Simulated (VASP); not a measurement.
Geometry relaxation, with input and output: Ta (part 1 of 2)

System: Ta (Im-3m, 1 atom in the cell).
Method: Kohn-Sham DFT of a periodic cell, PBE with D3(BJ), VASP PAW PBE potentials, recommended, no spin polarisation (VASP 6.6.1).

The structure was built on a prototype by a generator; it need not be a known phase. It belongs to a series of runs on one base structure; here: ladder = pbe-d3bj.

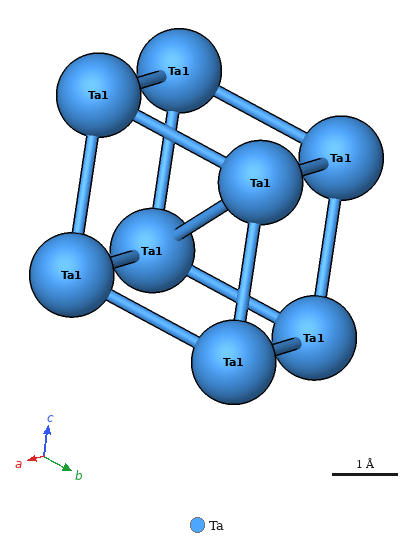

*The input geometry (ball-and-stick view of the cell of the calculation, seen slightly off an axis; atoms are numbered from 1 in the order of the input).*

Near neighbours in the crystal (not all of them lie inside the picture): Ta has 8 Ta at 2.84 Å.

INCAR
```
SYSTEM = Ta
  PREC = Accurate
  ENCUT = 600
  EDIFF = 1E-7
  ISMEAR = 1
  SIGMA = 0.1
  LREAL = .False.
  LASPH = .True.
  NELM = 120
  ALGO = Normal
  ISIF = 3
  LWAVE = .False.
  LCHARG = .False.
  GGA = PE
  IVDW = 12
  IBRION = 2
  NSW = 40
  EDIFFG = -0.005
```

KPOINTS
```
regular mesh
0
Gamma
  18 18 18
  0 0 0
```

POSCAR
```
Ta
1.0
   -1.6400000000      1.6400000000      1.6400000000
    1.6400000000     -1.6400000000      1.6400000000
    1.6400000000      1.6400000000     -1.6400000000
Ta
1
Direct
    0.0000000000      0.0000000000      0.0000000000
```

Command:
```bash
cat potpaw_PBE.64/Ta_pv/POTCAR > POTCAR
mpirun -np 1 vasp_std > vasp.out
```

OSZICAR
```
N       E                     dE             d eps       ncg     rms          rms(c)
DAV:   1     0.520895987535E+02    0.52090E+02   -0.72122E+03  3510   0.131E+03
DAV:   2    -0.114828490337E+02   -0.63572E+02   -0.62599E+02  4568   0.265E+02
DAV:   3    -0.122361682449E+02   -0.75332E+00   -0.71811E+00  4080   0.278E+01
DAV:   4    -0.122426581293E+02   -0.64899E-02   -0.64000E-02  4084   0.188E+00
DAV:   5    -0.122427080077E+02   -0.49878E-04   -0.49876E-04  3936   0.135E-01    0.139E+01
DAV:   6    -0.119039511586E+02    0.33876E+00   -0.37067E-01  3639   0.754E+00    0.687E+00
DAV:   7    -0.118000751418E+02    0.10388E+00   -0.31423E-01  3679   0.659E+00    0.395E-01
DAV:   8    -0.117988809857E+02    0.11942E-02   -0.40509E-03  3791   0.835E-01    0.111E-01
DAV:   9    -0.117988595415E+02    0.21444E-04   -0.12355E-04  3766   0.146E-01    0.327E-02
DAV:  10    -0.117988542697E+02    0.52718E-05   -0.50601E-06  3895   0.329E-02    0.531E-03
DAV:  11    -0.117988543247E+02   -0.55022E-07   -0.25298E-07  3745   0.714E-03
   1 F= -.12475599E+02 E0= -.12475542E+02  d E =-.124756E+02
       N       E                     dE             d eps       ncg     rms          rms(c)
DAV:   1    -0.118280297382E+02   -0.29175E-01   -0.62571E-01  3566   0.117E+01    0.124E+00
DAV:   2    -0.118128137588E+02    0.15216E-01   -0.21048E-02  3584   0.184E+00    0.424E-01
DAV:   3    -0.118094841293E+02    0.33296E-02   -0.11033E-02  3635   0.128E+00    0.158E-01
DAV:   4    -0.118095428765E+02   -0.58747E-04   -0.14113E-04  4076   0.138E-01    0.165E-02
DAV:   5    -0.118095416030E+02    0.12736E-05   -0.12718E-05  3682   0.429E-02    0.962E-03
DAV:   6    -0.118095416647E+02   -0.61726E-07   -0.24435E-07  3637   0.669E-03
   2 F= -.12474277E+02 E0= -.12474292E+02  d E =0.132202E-02
       N       E                     dE             d eps       ncg     rms          rms(c)
DAV:   1    -0.118117818252E+02   -0.22402E-02   -0.30030E-01  3560   0.800E+00    0.873E-01
DAV:   2    -0.118044138929E+02    0.73679E-02   -0.10028E-02  3580   0.129E+00    0.297E-01
DAV:   3    -0.118027834279E+02    0.16305E-02   -0.53570E-03  3651   0.902E-01    0.114E-01
DAV:   4    -0.118028236172E+02   -0.40189E-04   -0.69996E-05  4087   0.979E-02    0.116E-02
DAV:   5    -0.118028233876E+02    0.22953E-06   -0.64474E-06  3674   0.306E-02    0.669E-03
DAV:   6    -0.118028232957E+02    0.91910E-07   -0.14527E-07  3101   0.514E-03
   3 F= -.12475907E+02 E0= -.12475868E+02  d E =-.308299E-03
```

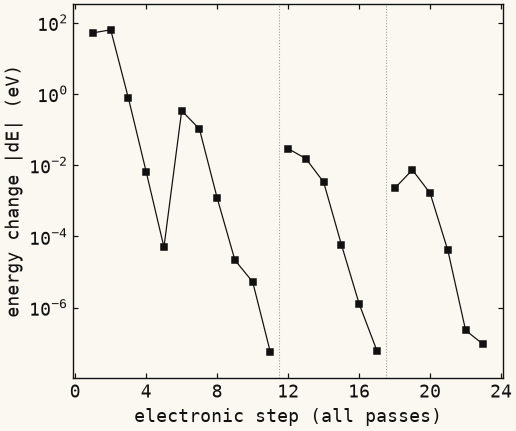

*Convergence of the self-consistent field: energy change |dE| against the electronic step. Each stretch between dotted lines is the SCF of one geometry step of a relaxation.*

The 3 ionic steps take 6 to 11 electronic steps each. The density is held fixed in the first few steps, and dE rises again when its update begins.

Parts of OUTCAR
```
SYSTEM = Ta
   PREC = Accurate
   ENCUT = 600
   EDIFF = 1E-7
   ISMEAR = 1
   LREAL = .False.
   LASPH = .True.
   NELM = 120
   ISIF = 3
   GGA = PE
   IVDW = 12
   IBRION = 2
   NSW = 40
   EDIFFG = -0.005
 IVDW          = 12
 VDW_S6        =  1.00000000  s6, scaling of the dipole-dipole dispersion
 VDW_S8        =  0.78750002  s8, scaling of the dipole-quadrupole dispersion
 VDW_A1        =  0.42890000  a1, scaling of the critical radii
 VDW_A2        =  4.44070005  a2, offset of the critical radii
 VDW_RADIUS    = 50.20216178  two-body interaction cutoff (in Angstroms)
 VDW_CNRADIUS  = 21.16708996  CN, coordination number cutoff (in Angstroms)

 ion  position               nearest neighbor table
   1  0.000  0.000  0.000-

  LATTYP: Found a body centered cubic cell.
 ALAT       =     3.2800000000

  Lattice vectors:

 A1 = (  -1.6400000000,   1.6400000000,   1.6400000000)
 A2 = (   1.6400000000,  -1.6400000000,   1.6400000000)
 A3 = (   1.6400000000,   1.6400000000,  -1.6400000000)

Analysis of symmetry for initial positions (statically):
=====================================================================
 Subroutine PRICEL returns:
 Original cell was already a primitive cell.

 Routine SETGRP: Setting up the symmetry group for a
 body centered cubic supercell.

 Subroutine GETGRP returns: Found 48 space group operations
 (whereof 48 operations were pure point group operations)
 out of a pool of 48 trial point group operations.

The static configuration has the point symmetry O_h .

Analysis of symmetry for dynamics (positions and initial velocities):
=====================================================================
 Subroutine PRICEL returns:
 Original cell was already a primitive cell.

 Routine SETGRP: Setting up the symmetry group for a
 body centered cubic supercell.

 Subroutine GETGRP returns: Found 48 space group operations
 (whereof 48 operations were pure point group operations)
 out of a pool of 48 trial point group operations.

The dynamic configuration has the point symmetry O_h .

 Subroutine INISYM returns: Found 48 space group operations
 (whereof 48 operations are pure point group operations),
 and found     1 'primitive' translations

----------------------------------------------------------------------------------------

                                     Primitive cell

  volume of cell :      17.6438

  direct lattice vectors                    reciprocal lattice vectors
    -1.640000000  1.640000000  1.640000000     0.000000000  0.304878049  0.304878049
     1.640000000 -1.640000000  1.640000000     0.304878049  0.000000000  0.304878049
     1.640000000  1.640000000 -1.640000000     0.304878049  0.304878049  0.000000000

  length of vectors
     2.840563324  2.840563324  2.840563324     0.431162671  0.431162671  0.431162671

  position of ions in fractional coordinates (direct lattice)
     0.000000000  0.000000000  0.000000000

  ion indices of the primitive-cell ions
   primitive index   ion index
                 1           1

----------------------------------------------------------------------------------------

 KPOINTS: regular mesh

Automatic generation of k-mesh.
 Grid dimensions read from file:
 generate k-points for:   18   18   18

 Generating k-lattice:

  Cartesian coordinates                     Fractional coordinates (reciprocal lattice)
     0.000000000  0.016937669  0.016937669     0.055555556  0.000000000  0.000000000
     0.016937669  0.000000000  0.016937669     0.000000000  0.055555556  0.000000000
     0.016937669  0.016937669  0.000000000     0.000000000  0.000000000  0.055555556

  Length of vectors
     0.023953482  0.023953482  0.023953482

  Shift w.r.t. Gamma in fractional coordinates (k-lattice)
     0.000000000  0.000000000  0.000000000

 Subroutine IBZKPT returns following result:
 ===========================================

 Found    195 irreducible k-points:

 Following reciprocal coordinates:
            Coordinates               Weight
  0.000000  0.000000  0.000000      1.000000
  0.055556  0.000000  0.000000     12.000000
  0.111111  0.000000  0.000000     12.000000
  0.166667  0.000000  0.000000     12.000000
  0.222222  0.000000  0.000000     12.000000
  0.277778  0.000000  0.000000     12.000000
  0.333333  0.000000  0.000000     12.000000
  0.388889  0.000000  0.000000     12.000000
  0.444444  0.000000  0.000000     12.000000
  0.500000  0.000000  0.000000      6.000000
  0.055556  0.055556  0.000000     24.000000
  0.111111  0.055556  0.000000     48.000000
  0.166667  0.055556 -0.000000     48.000000
  0.222222  0.055556  0.000000     48.000000
  0.277778  0.055556  0.000000     48.000000
  0.333333  0.055556  0.000000     48.000000
  0.388889  0.055556 -0.000000     48.000000
  0.444444  0.055556  0.000000     48.000000
  0.111111  0.111111  0.000000     24.000000
  0.166667  0.111111 -0.000000     48.000000
  0.222222  0.111111  0.000000     48.000000
  0.277778  0.111111  0.000000     48.000000
  0.333333  0.111111  0.000000     48.000000
  0.388889  0.111111 -0.000000     48.000000
 [... further k-points ...]
   k-points           NKPTS =    195   k-points in BZ     NKDIM =    195   number of bands    NBANDS=      9
   number of dos      NEDOS =    301   number of ions     NIONS =      1
   total plane-waves  NPLWV =  13824
   dimension x,y,z NGX =    24 NGY =   24 NGZ =   24
   dimension x,y,z NGXF=    48 NGYF=   48 NGZF=   48
   ions per type =               1
   NGX,Y,Z   is equivalent  to a cutoff of  14.05, 14.05, 14.05 a.u.
   NGXF,Y,Z  is equivalent  to a cutoff of  28.09, 28.09, 28.09 a.u.
 SYSTEM =  Ta
   PREC   = accura    normal or accurate (medium, high low for compatibility)
   ISTART =      0    job   : 0-new  1-cont  2-samecut
   ICHARG =      2    charge: 1-file 2-atom 10-const
   ISPIN  =      1    spin polarized calculation?
   LNONCOLLINEAR =      F non collinear calculations
   LSORBIT =      F    spin-orbit coupling
   LASPH  =      T    aspherical Exc in radial PAW
   ENCUT  =  600.0 eV  44.10 Ry    6.64 a.u.   5.67  5.67  5.67*2*pi/ulx,y,z
   NELM   =    120;   NELMIN=  2; NELMDL= -5     # of ELM steps
   EDIFF  = 0.1E-06   stopping-criterion for ELM
   LREAL  =      F    real-space projection
   EDIFFG = -.5E-02   stopping-criterion for IOM
   NSW    =     40    number of steps for IOM
   IBRION =      2    ionic relax: 0-MD 1-quasi-New 2-CG
   NFREE  =      1    steps in history (QN), initial steepest desc. (CG)
   ISIF   =      3    stress and relaxation
   ISYM   =      2    0-nonsym 1-usesym 2-fastsym
   POTIM  = 0.5000    time-step for ionic-motion
   TEBEG  =    0.0;   TEEND  =   0.0 temperature during run
   PSTRESS=    0.0 pullay stress
   NELECT =      11.0000    total number of electrons
   NUPDOWN=      -1.0000    fix difference up-down
   EMIN   =  10.00;   EMAX   =-10.00  energy-range for DOS
   EFERMI =   0.00;   METHOD = LEGACY
   ISMEAR =     1;   SIGMA  =   0.10  broadening in eV -4-tet -1-fermi 0-gaus
   EFERMI_NEDOS =   21; number of points for ismear=-14 and -15
   IALGO  =     38    algorithm
   IMIX   =      4    mixing-type and parameters
     AMIX     =   0.40;   BMIX     =  1.00
     AMIX_MAG =   1.60;   BMIX_MAG =  1.00
  volume/ion in A,a.u.               =      17.64       119.07
  Fermi-wavevector in a.u.,A,eV,Ry     =   1.398541  2.642859 26.611867  1.955917
  Thomas-Fermi vector in A             =   2.521689
   LORBIT       =      0    0 simple, 1 ext, 2 COOP (PROOUT), +10 PAW based schemes
   GGA     = PE    functional components
   LHFCALC =     F    Hartree Fock is set to
   AEXX    =    0.0000 exact exchange contribution
   IVDW    =    12    specifies the selected vdW correction
   LEPSILON=     F    determine dielectric tensor
   LRPA    =     F    only Hartree local field effects (RPA)
 conjugate gradient relaxation of ions
 non-spin polarized calculation
 Methfessel and Paxton  Order N= 1 SIGMA  =   0.10
  energy-cutoff  :      600.00
  volume of cell :       17.64
 maximum number of plane-waves:       603
   NGX = 11   NGY = 11   NGZ = 11

--------------------------------------- Ionic step        1  -------------------------------------------
```

Time and hardware: the PBE+D3(BJ) cell relaxation behind this took 19 s on one MPI rank of Intel Xeon 6975P-C (Granite Rapids). The host was shared with other jobs.
